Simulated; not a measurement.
**Single-point calculation of AcAs (part 2 of 2)**

The same run, continued: AcAs (slab, 6 atoms in the cell); DFT PBE, scalar-relativistic, plane waves, PAW, no spin polarisation; cutoff 600 eV, 6×6×1 k-mesh, Gaussian smearing of 0.05 eV. It belongs to a series of runs on one base structure; here: vacuum: 10.

Geometry of the input (Å; fractional positions):
```
4.9864  0.0000  0.0000
-2.4932  4.3183  0.0000
0.0000  0.0000  19.1606
Ac 0.3333  0.6667  0.2610
As 0.6667  0.3333  0.3141
Ac 0.6667  0.3333  0.4734
As 0.0000  0.0000  0.5266
Ac 0.0000  0.0000  0.6859
As 0.3333  0.6667  0.7390
```

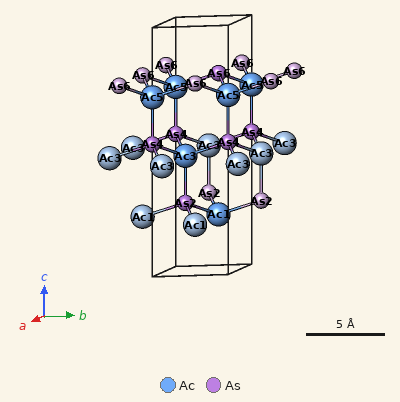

*The input geometry (ball-and-stick view of the cell of the calculation, with the vacuum cut short, seen slightly off an axis; neighbours outside the cell are drawn fainter; atoms are numbered from 1 in the order of the input).*

The program's output, continued
```
SCF iter   1: F=—  HF=-62680.738930 eV  |F-HF|=—  |Δ(HF+E_count)|=         —  Δρ=3.05e-2  dr2=1.99e1  ethr=3.10e-3  p=-0.003 e·Å  D=-1.12e-3 V/Å  ΔV_dip=0.02 eV  dr2_dipole=1.33e1  V_vac-E_F(+/−)=5.94/5.91 eV  ⟨swp⟩=9.6  Hψ=1902  notcnv=0  defer=2
efield: sawtooth ramp at fractional position 0.9800 (placed from the atoms, in the widest stretch of the axis that holds none; the zero of the levels goes with the place), width 0.0400; the density the first Hamiltonian is built on has a dipole p = -0.003 e·Å; the dipole correction subtracts the counter field D = -1.12e-3 V/Å, which shifts the + side's vacuum level by +0.02 eV against the − side's; the planar-averaged density in the ramp window peaks in size at 7.4e-4 e/Å³
preconditioner: auto → Resta (q_TF=auto, 2.182 Å⁻¹)  ε∞=2.1  [insulator: Δε(μ)=1.785 eV  Ē_g=11.343 eV  σ=0.050 eV  W_gap=1.00  n_scr=66 (ndim 8)  ℏωp=11.8 eV  f_vac=0.338  D(μ)=0.00/eV (n_scr^D=0)  ε∞_Penn≈2.1  vacuum switching on, ρ_ref=9.3e-3 e/Å³]
SCF iter   2: F=—  HF=-62756.196122 eV  |F-HF|=—  |Δ(HF+E_count)|=    7.55e1  Δρ=1.28e-1  dr2=2.20e3  ethr=3.10e-3  p=-2.138 e·Å  D=-9.38e-1 V/Å  ΔV_dip=17.96 eV  dr2_dipole=2.57e3  V_vac-E_F(+/−)=15.46/-2.51 eV  ⟨swp⟩=22.1  Hψ=3746  notcnv=0  defer=47  recentre
preconditioner: auto → LDOS  [metal: Δε(μ)=0.052 eV  Ē_g=8.929 eV  σ=0.050 eV  W_gap=0.43  n_scr=66 (ndim 8)  ℏωp=11.0 eV  f_vac=0.353  D(μ)=10.35/eV (n_scr^D=66)  β→1.0]
SCF iter   3: F=—  HF=-62680.047135 eV  |F-HF|=—  |Δ(HF+E_count)|=    7.61e1  Δρ=2.74e-2  dr2=1.78e1  ethr=3.10e-3  p=-0.009 e·Å  D=-4.10e-3 V/Å  ΔV_dip=0.08 eV  dr2_dipole=1.32e1  V_vac-E_F(+/−)=5.90/5.82 eV  ⟨swp⟩=12.0  Hψ=2741  notcnv=0  defer=21
SCF iter   4: F=—  HF=-62678.852480 eV  |F-HF|=—  |Δ(HF+E_count)|=    1.19e0  Δρ=2.50e-2  dr2=1.48e1  ethr=3.10e-3  p=-0.150 e·Å  D=-6.58e-2 V/Å  ΔV_dip=1.26 eV  dr2_dipole=1.09e1  V_vac-E_F(+/−)=6.17/4.91 eV  ⟨swp⟩=6.6  Hψ=813  notcnv=0  defer=26
SCF iter   5: F=—  HF=-62676.553132 eV  |F-HF|=—  |Δ(HF+E_count)|=    2.30e0  Δρ=1.29e-2  dr2=2.83e0  ethr=3.10e-3  p=-0.428 e·Å  D=-1.88e-1 V/Å  ΔV_dip=3.59 eV  dr2_dipole=6.80e-1  V_vac-E_F(+/−)=6.39/2.80 eV  ⟨swp⟩=6.0  Hψ=861  notcnv=0  defer=28
SCF iter   6: F=—  HF=-62679.700064 eV  |F-HF|=—  |Δ(HF+E_count)|=    3.15e0  Δρ=3.37e-2  dr2=1.74e2  ethr=2.62e-3  p=-0.637 e·Å  D=-2.79e-1 V/Å  ΔV_dip=5.35 eV  dr2_dipole=2.27e2  V_vac-E_F(+/−)=6.57/1.21 eV  ⟨swp⟩=5.4  Hψ=726  notcnv=0  defer=35  recentre
SCF iter   7: F=—  HF=-62680.928073 eV  |F-HF|=—  |Δ(HF+E_count)|=    1.23e0  Δρ=3.85e-2  dr2=2.36e2  ethr=2.62e-3  p=-0.677 e·Å  D=-2.97e-1 V/Å  ΔV_dip=5.69 eV  dr2_dipole=3.19e2  V_vac-E_F(+/−)=6.24/0.55 eV  ⟨swp⟩=5.1  Hψ=704  notcnv=0  defer=35
SCF iter   8: F=—  HF=-62677.552878 eV  |F-HF|=—  |Δ(HF+E_count)|=    3.38e0  Δρ=2.17e-2  dr2=5.48e1  ethr=2.62e-3  p=-0.464 e·Å  D=-2.04e-1 V/Å  ΔV_dip=3.90 eV  dr2_dipole=4.99e1  V_vac-E_F(+/−)=5.04/1.16 eV  ⟨swp⟩=5.9  Hψ=785  notcnv=0  defer=33
SCF iter   9: F=—  HF=-62676.264863 eV  |F-HF|=—  |Δ(HF+E_count)|=    1.29e0  Δρ=9.09e-3  dr2=3.47e0  ethr=2.62e-3  p=-0.295 e·Å  D=-1.29e-1 V/Å  ΔV_dip=2.48 eV  dr2_dipole=4.17e0  V_vac-E_F(+/−)=5.11/2.65 eV  ⟨swp⟩=5.4  Hψ=703  notcnv=0  defer=30
SCF iter  10: F=—  HF=-62677.952077 eV  |F-HF|=—  |Δ(HF+E_count)|=    1.69e0  Δρ=2.74e-2  dr2=1.13e2  ethr=2.62e-3  p=-0.559 e·Å  D=-2.45e-1 V/Å  ΔV_dip=4.70 eV  dr2_dipole=1.56e2  V_vac-E_F(+/−)=5.91/1.22 eV  ⟨swp⟩=4.0  Hψ=622  notcnv=0  defer=44  recentre
SCF iter  11: F=—  HF=-62676.118866 eV  |F-HF|=—  |Δ(HF+E_count)|=    1.83e0  Δρ=3.75e-3  dr2=1.67e0  ethr=2.62e-3  p=-0.356 e·Å  D=-1.56e-1 V/Å  ΔV_dip=2.99 eV  dr2_dipole=2.07e0  V_vac-E_F(+/−)=5.30/2.30 eV  ⟨swp⟩=3.4  Hψ=576  notcnv=1  defer=36
SCF iter  12: F=—  HF=-62676.085924 eV  |F-HF|=—  |Δ(HF+E_count)|=   3.29e-2  Δρ=1.85e-3  dr2=2.17e-1  ethr=1.54e-3  p=-0.338 e·Å  D=-1.48e-1 V/Å  ΔV_dip=2.84 eV  dr2_dipole=1.56e-1  V_vac-E_F(+/−)=5.29/2.45 eV  ⟨swp⟩=3.1  Hψ=578  notcnv=0  defer=29
SCF iter  13: F=—  HF=-62676.078756 eV  |F-HF|=—  |Δ(HF+E_count)|=   7.17e-3  Δρ=1.37e-3  dr2=1.02e-1  ethr=2.00e-4  p=-0.327 e·Å  D=-1.43e-1 V/Å  ΔV_dip=2.75 eV  dr2_dipole=8.02e-2  V_vac-E_F(+/−)=5.33/2.58 eV  ⟨swp⟩=3.7  Hψ=520  notcnv=0  defer=29
SCF iter  14: F=—  HF=-62676.076014 eV  |F-HF|=—  |Δ(HF+E_count)|=   2.74e-3  Δρ=6.65e-4  dr2=2.25e-2  ethr=9.49e-5  p=-0.326 e·Å  D=-1.43e-1 V/Å  ΔV_dip=2.74 eV  dr2_dipole=6.54e-3  V_vac-E_F(+/−)=5.35/2.61 eV  ⟨swp⟩=1.7  Hψ=435  notcnv=0  defer=29
SCF iter  15: F=—  HF=-62676.075804 eV  |F-HF|=—  |Δ(HF+E_count)|=   2.10e-4  Δρ=7.23e-4  dr2=3.95e-2  ethr=2.08e-5  p=-0.325 e·Å  D=-1.42e-1 V/Å  ΔV_dip=2.73 eV  dr2_dipole=6.58e-2  V_vac-E_F(+/−)=5.38/2.65 eV  ⟨swp⟩=2.3  Hψ=483  notcnv=0  defer=29  recentre
SCF iter  16: F=—  HF=-62676.077406 eV  |F-HF|=—  |Δ(HF+E_count)|=   1.60e-3  Δρ=1.24e-3  dr2=1.13e-1  ethr=2.08e-5  p=-0.311 e·Å  D=-1.37e-1 V/Å  ΔV_dip=2.62 eV  dr2_dipole=1.54e-1  V_vac-E_F(+/−)=5.34/2.71 eV  ⟨swp⟩=2.3  Hψ=747  notcnv=0  defer=29
SCF iter  17: F=—  HF=-62676.075723 eV  |F-HF|=—  |Δ(HF+E_count)|=   1.68e-3  Δρ=7.12e-4  dr2=4.57e-2  ethr=2.08e-5  p=-0.309 e·Å  D=-1.36e-1 V/Å  ΔV_dip=2.60 eV  dr2_dipole=6.50e-2  V_vac-E_F(+/−)=5.35/2.74 eV  ⟨swp⟩=2.1  Hψ=470  notcnv=0  defer=27
SCF iter  18: F=—  HF=-62676.075166 eV  |F-HF|=—  |Δ(HF+E_count)|=   5.57e-4  Δρ=6.15e-5  dr2=7.25e-5  ethr=2.08e-5  p=-0.312 e·Å  D=-1.37e-1 V/Å  ΔV_dip=2.62 eV  dr2_dipole=2.28e-5  V_vac-E_F(+/−)=5.36/2.72 eV  ⟨swp⟩=1.6  Hψ=465  notcnv=0  defer=26
SCF iter  19: F=—  HF=-62676.075254 eV  |F-HF|=—  |Δ(HF+E_count)|=   8.81e-5  Δρ=3.71e-5  dr2=2.52e-5  ethr=6.71e-8  p=-0.312 e·Å  D=-1.37e-1 V/Å  ΔV_dip=2.62 eV  dr2_dipole=1.36e-5  V_vac-E_F(+/−)=5.36/2.73 eV  ⟨swp⟩=2.9  Hψ=735  notcnv=0  defer=25
SCF iter  20: F=—  HF=-62676.075251 eV  |F-HF|=—  |Δ(HF+E_count)|=   2.32e-6  Δρ=1.60e-5  dr2=4.97e-6  ethr=2.33e-8  p=-0.311 e·Å  D=-1.36e-1 V/Å  ΔV_dip=2.61 eV  dr2_dipole=1.04e-7  V_vac-E_F(+/−)=5.36/2.73 eV  ⟨swp⟩=2.0  Hψ=510  notcnv=0  defer=25
SCF iter  21: F=—  HF=-62676.075252 eV  |F-HF|=—  |Δ(HF+E_count)|=   8.77e-7  Δρ=1.25e-5  dr2=8.25e-6  ethr=4.60e-9  p=-0.311 e·Å  D=-1.36e-1 V/Å  ΔV_dip=2.61 eV  dr2_dipole=1.11e-5  V_vac-E_F(+/−)=5.36/2.73 eV  ⟨swp⟩=2.4  Hψ=588  notcnv=0  defer=25  recentre
SCF iter  22: F=—  HF=-62676.075252 eV  |F-HF|=—  |Δ(HF+E_count)|=   9.59e-9  Δρ=5.67e-6  dr2=1.01e-6  ethr=4.60e-9  p=-0.311 e·Å  D=-1.36e-1 V/Å  ΔV_dip=2.61 eV  dr2_dipole=1.37e-6  V_vac-E_F(+/−)=5.36/2.73 eV  ⟨swp⟩=2.0  Hψ=472  notcnv=0  defer=25
SCF iter  23: F=-62676.075252 eV  HF=-62676.075252 eV  |F-HF|=3.83e-8  |Δ(HF+E_count)|=   6.86e-8  Δρ=2.06e-6  dr2=6.49e-8  ethr=9.26e-11  p=-0.311 e·Å  D=-1.36e-1 V/Å  ΔV_dip=2.61 eV  dr2_dipole=5.15e-9  V_vac-E_F(+/−)=5.36/2.73 eV  ⟨swp⟩=31.1  Hψ=5376  notcnv=0
WARN: efield: at this solve's end the planar-averaged density reaches 1.17e-3 e/Å³ inside the ramp window [0.9278, 0.0722] (bound 1e-5 e/Å³); the window's nearer edge stands 3.62 Å from this solve's nearest atom along the axis. Its work functions, free energy, forces, stress, dipole, levels and responses can be off, and this figure does not tell by how much. The cell may have no vacuum along `efield.axis`. A short vacuum, a low `basis.ecutwfc` or `basis.ecutrho_ratio` and negative occupations (`scf.occupations.method`) can put density there. See the manual's quickstart, § The vacuum guard
SCF 1 converged in 23 iterations: F = -62676.075252 eV  dr2 = 6.49e-8
  greatest PAW one-centre occupation: 0.999 electrons in one spin orbital (limit 2), on the As atom at site 5 (counted from 0), in its partial waves of l = 2
WARN: The output density's exchange-correlation potential varies sharply where the density is thin. Do not read a vacuum level from v_tot or v_xc, or from such a field of the output density. On a cell that repeats whose density bears no net charge and no dipole along the vacuum's axis use v_es (v_loc + v_h of the components); under efield.dipole_correction with no amplitude use v_es + v_field, which holds any external_charges[].barrier, or the levels of the report's work_function block, which leave it out; under a non-zero efield.amplitude the vacuum is tilted and has no level; on a cell that repeats and bears such a dipole with no correction it is tilted too, and efield.dipole_correction with no amplitude gives each side of its ramp a level where efield: is served; in a cell that repeats whose density bears a net charge (total_charge, or a fill off its count) it is curved and has none; of a slab under crystal.periodic whose density bears no net charge use v_es, which has a level on each side, short of where the two are joined; of another it falls or rises all the way out and has none; of a slab beside external_charges read slab_vacuum_level instead, which it has where they leave it neutral. The grid or the basis barely resolves most such structure, and the values can differ between equally converged runs; as a rule a tighter scf.convergence.dr2_threshold does not remove it. Where the density itself ripples (under the LDA too) a higher basis.ecutwfc lessens it. The files hold the spikes' plane waves up to the density's cutoff. Files: v_tot_of_output_density and the like, and their columns of v_z.tsv (output.write_potential); v_xc_of_output_density and the like, and their columns of v_comp_z.tsv (output.write_potential_components). Measured: with its Gaussian average of σ = 0.25 Å subtracted twice, the exchange-correlation potential is over 0.1 eV at 11054 of the grid points where the equally averaged density (valence and model cores) is under 1e-3 e/Å³, and 1.28 eV at the most among them, at an averaged density of 3.7e-5 e/Å³. The input density's (outcome.potential() and, of a run that writes arrays, v_tot and v_xc) is over 0.1 eV, so measured, at 11115 points of its own thin density, 1.37 eV at the most. See output.write_potential in the manual, Limitations
SCF converged after 23 iterations
Free energy (F): -62676.075252 eV
Harris-Foulkes:  -62676.075252 eV  (|F-HF|=3.83e-8)
Internal energy: -62676.056536 eV  (E = F + TS)
E sigma→0 (E₀):  -62676.065894 eV
Entropy (-TS):   -0.018717 eV (-3.119 meV/atom)
Fermi energy:    3.681113 eV
Dipole field:    D = -0.136289 V/Å  (p = -0.310751 e·Å, saw-weighted, corrected)
Work function:   Φ+ = 5.3571 eV (in doubt: plateau slope 1.7e-2 eV/Å)   Φ− = 2.7319 eV (in doubt: plateau slope 1.3e-1 eV/Å)
Levels:          The Fermi level and band energies are counted from a zero that moves with the ramp; work functions are not
Vacuum region:   at the solve's end the planar-averaged density reaches 1.17e-3 e/Å³ inside the ramp window [0.9278, 0.0722] (bound 1e-5 e/Å³)
--- Per-component energies (eV) ---
  E_band       = -3454.807036
  E_kinetic    = 1493.004152
  E_local      = -41651.762248  (includes V_loc(G=0)·N_el)
  E_nonlocal   = -120.582335
  E_hartree    = 19170.025331
  E_xc         = -2087.902758
  E_vxc        = -900.148956  (∫ρ·V_xc dr)
  E_paw        = -40457.977925  (= ΣΔE_a)
  E_vpaw       = -614.152557  (= ΣTr[D̂ρ^β])
  E_aug_tail   = 0.001960  (compensation charges beyond the density's cutoff)
  E_efield     = 0.021176  (sawtooth field / dipole correction)
  E_vefield    = -1.206136  (∫n·V_field dr)
  E_ewald      = 979.116111
  E_smearing   = -0.018717  (= −TS)
  E_closure    = -0.000000  (closes the sum)
  Σ components = -62676.075252   (vs F -62676.075252, Δ=0.00e0)
--- Forces (eV/Å), atoms counted from 1 ---
  atom   1  Ac     0.00000000    -0.00000000     0.34629172
  atom   2  As    -0.00000000     0.00000000    -0.68298054
  atom   3  Ac     0.00000000    -0.00000000     0.59212332
  atom   4  As    -0.00000000     0.00000000    -0.48760627
  atom   5  Ac    -0.00000000    -0.00000000     0.64352184
  atom   6  As    -0.00000000     0.00000000    -0.40418503
  max |Σ_I F_I| component: 7.17e-3 eV/Å
--- Stress (GPa, compression-positive) ---
       -0.922782      -0.000000       0.000000
       -0.000000      -0.922782       0.000000
        0.000000       0.000000       0.307987
  P = ⅓ Tr σ = -0.5125 GPa (-5.125 kbar)
--- Band table (eV; the first three rows and the last of 7) ---
  k-point 0: bands = ["-72.3728", "-72.3597", "-72.3597", "-72.3142", "-72.3142", "-71.1007", "-71.1007", "-71.0992", "-71.0830", "-71.0830", "-70.2655", "-70.2655", "-70.2622", "-70.2475", "-70.2475", "-33.0678", "-31.8582", "-31.3607", "-31.3603", "-31.3603", "-31.3540", "-31.3540", "-31.0163", "-30.4770", "-30.4770", "-30.4760", "-30.4712", "-30.4712", "-30.0720", "-30.0495", "-30.0495", "-29.9781", "-29.9781", "-12.8791", "-12.6724", "-12.6724", "-11.7749", "-11.5327", "-11.5327", "-10.9182", "-10.6967", "-10.6967", "-6.7175", "-5.8129", "-5.0854", "0.7834", "1.1224", "1.1224", "1.6619", "2.0377", "2.0377", "2.8312", "2.9020", "2.9020", "2.9907", "4.7561", "5.0541", "5.0541", "5.2607", "5.8760", "5.8760", "5.8988", "6.4594", "6.6745", "6.6745"]
  k-point 1: bands = ["-72.3728", "-72.3597", "-72.3597", "-72.3142", "-72.3142", "-71.1007", "-71.1007", "-71.0992", "-71.0830", "-71.0830", "-70.2655", "-70.2655", "-70.2622", "-70.2475", "-70.2475", "-33.0673", "-31.8578", "-31.3611", "-31.3603", "-31.3596", "-31.3540", "-31.3539", "-31.0160", "-30.4770", "-30.4769", "-30.4756", "-30.4712", "-30.4712", "-30.0723", "-30.0495", "-30.0491", "-29.9781", "-29.9775", "-12.8741", "-12.7311", "-12.6830", "-11.7676", "-11.5965", "-11.5437", "-10.9115", "-10.7607", "-10.7079", "-6.6099", "-5.7057", "-4.9801", "0.7086", "0.9990", "1.2568", "1.7232", "1.9434", "2.1773", "2.7050", "3.0623", "3.1357", "3.3168", "4.5753", "4.9455", "5.1029", "5.4494", "5.6946", "5.9588", "5.9854", "6.6113", "6.6692", "6.7958"]
  k-point 2: bands = ["-72.3728", "-72.3597", "-72.3597", "-72.3142", "-72.3142", "-71.1007", "-71.1007", "-71.0992", "-71.0830", "-71.0830", "-70.2655", "-70.2655", "-70.2622", "-70.2475", "-70.2475", "-33.0663", "-31.8569", "-31.3613", "-31.3603", "-31.3587", "-31.3539", "-31.3538", "-31.0153", "-30.4770", "-30.4768", "-30.4747", "-30.4711", "-30.4711", "-30.0727", "-30.0495", "-30.0484", "-29.9780", "-29.9764", "-12.8828", "-12.8232", "-12.7039", "-11.7671", "-11.7031", "-11.5656", "-10.9208", "-10.8606", "-10.7301", "-6.4090", "-5.5064", "-4.7849", "0.5193", "1.1535", "1.5230", "1.6405", "2.1576", "2.4609", "2.6507", "3.4043", "3.4645", "3.7147", "4.2084", "4.7845", "5.0871", "5.5575", "5.8561", "6.1139", "6.1245", "6.6405", "6.7995", "6.8753"]
  k-point 6: bands = ["-72.3728", "-72.3597", "-72.3597", "-72.3142", "-72.3142", "-71.1007", "-71.1007", "-71.0992", "-71.0830", "-71.0830", "-70.2655", "-70.2655", "-70.2622", "-70.2475", "-70.2475", "-33.0655", "-31.8562", "-31.3613", "-31.3603", "-31.3581", "-31.3539", "-31.3536", "-31.0149", "-30.4769", "-30.4767", "-30.4740", "-30.4711", "-30.4710", "-30.0730", "-30.0495", "-30.0479", "-29.9780", "-29.9755", "-12.8968", "-12.8319", "-12.7721", "-11.7744", "-11.7198", "-11.6368", "-10.9393", "-10.8681", "-10.8019", "-6.2581", "-5.3569", "-4.6382", "0.9706", "1.2142", "1.2881", "2.1246", "2.2180", "2.2191", "3.0840", "3.3191", "3.5929", "3.7027", "4.0660", "4.6089", "5.1165", "5.2497", "5.4043", "5.9195", "6.0126", "6.6667", "6.9195", "7.0717"]
```

Summary

- outcome: converged
- electrons treated: 108
- free energy: −62676.0753 eV
- work function, top face: 5.36 eV
- work function, bottom face: 2.73 eV
- Fermi energy: 3.681 eV
- gap on the k-point mesh: none (metallic)
- work function (upper face): 5.36 eV
- largest force (length of the vector): 0.683 eV/Å
- hardware: 2 threads of Arm Neoverse V1, 24 GiB of memory available, shared host
- wall time: 54 s (CPU time 1.7 min)
- peak memory: 1.6 GiB

Notes on the run: the density in the vacuum is higher than it should be, so vacuum levels may be off; the exchange-correlation potential is rough where the density is thin. Spin–orbit coupling is left out, which matters for Ac.
